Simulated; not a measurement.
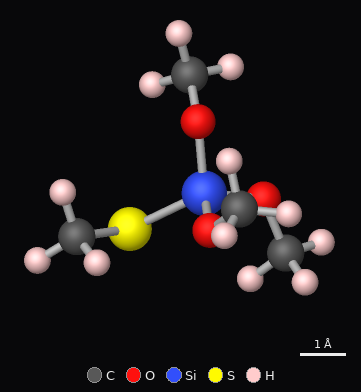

C$_{4}$H$_{12}$O$_{3}$SSi, before the relaxation. Style: ball-and-stick. Shown at a tilt.

The start comes from PBE-D4/def2-SVP.

Method: RKS PBE0-D4/def2-TZVP.

Input
```yaml
crystal:
  periodic: [false, false, false]
  atoms:
    - {symbol: C, position_ang: [-1.172278, -1.398810, -2.283182]}
    - {symbol: O, position_ang: [-0.259737, -0.423274, -1.805638]}
    - {symbol: Si, position_ang: [-0.072757, 0.006055, -0.206934]}
    - {symbol: O, position_ang: [0.402729, -1.232725, 0.796886]}
    - {symbol: C, position_ang: [1.744539, -1.666992, 0.965720]}
    - {symbol: O, position_ang: [1.149487, 1.133203, -0.150181]}
    - {symbol: C, position_ang: [1.112567, 2.379902, -0.823696]}
    - {symbol: S, position_ang: [-1.969049, 0.700455, 0.489532]}
    - {symbol: C, position_ang: [-1.649187, 0.680188, 2.301626]}
    - {symbol: H, position_ang: [-0.880665, -2.424111, -1.960806]}
    - {symbol: H, position_ang: [-2.210225, -1.209567, -1.926798]}
    - {symbol: H, position_ang: [-1.170824, -1.368237, -3.392575]}
    - {symbol: H, position_ang: [2.448090, -0.809488, 1.046258]}
    - {symbol: H, position_ang: [2.073364, -2.308491, 0.116630]}
    - {symbol: H, position_ang: [1.804391, -2.268546, 1.896799]}
    - {symbol: H, position_ang: [1.207125, 2.251409, -1.924800]}
    - {symbol: H, position_ang: [1.961653, 2.998804, -0.467815]}
    - {symbol: H, position_ang: [0.165843, 2.929712, -0.618292]}
    - {symbol: H, position_ang: [-1.286585, -0.315751, 2.616025]}
    - {symbol: H, position_ang: [-0.909646, 1.454314, 2.581898]}
    - {symbol: H, position_ang: [-2.613136, 0.902650, 2.796442]}
basis:
  gaussian: {orbitals: def2-TZVP}
hamiltonian: {xc: pbe0, dispersion: d4}
relax: {f_tol: 0.005, max_steps: 150}
```

### Where does the relaxation end?

After 19 geometry steps the energy has fallen by 0.158 eV. Largest force component: 0.94 eV/Å at the start, 0.0032 eV/Å at the end. H15 moves most after the best rigid fit: 0.30 Å. By element the largest moves are H 0.30 Å, O 0.12 Å, C 0.11 Å, S 0.09 Å, Si 0.05 Å. Among the contacts that change: Si3–O4 1.664 → 1.626 Å, O2–Si3 1.666 → 1.629 Å, Si3–S8 2.136 → 2.112 Å, S8–C9 1.840 → 1.818 Å.

Final geometry:

```xyz
21

C    -1.0968   -1.3959   -2.2424
O    -0.2294   -0.4066   -1.7320
Si   -0.0813   -0.0102   -0.1591
O     0.4097   -1.2340    0.7923
C     1.7388   -1.7077    0.8680
O     1.0647    1.1412   -0.0624
C     1.0290    2.3510   -0.7876
S    -1.9818    0.6129    0.5205
C    -1.6278    0.7581    2.2977
H    -0.9017   -2.3706   -1.7840
H    -2.1450   -1.1336   -2.0695
H    -0.9265   -1.4726   -3.3175
H     2.4351   -0.8960    1.0949
H     2.0438   -2.1794   -0.0716
H     1.7866   -2.4523    1.6640
H     1.1448    2.1681   -1.8598
H     1.8535    2.9774   -0.4436
H     0.0868    2.8840   -0.6213
H    -1.3137   -0.2024    2.7014
H    -0.8594    1.5081    2.4807
H    -2.5538    1.0712    2.7784
```

After the run, drawn alike:

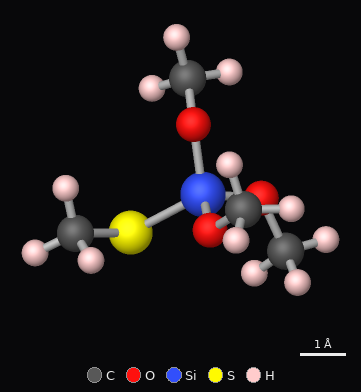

Timing: the PBE0-D4/def2-TZVP relaxation behind this (21 atoms in its input) took 41 s of wall time on one NVIDIA H100 GPU, with 6 threads (processor not recorded). The GPU was shared, and the program was a development build.
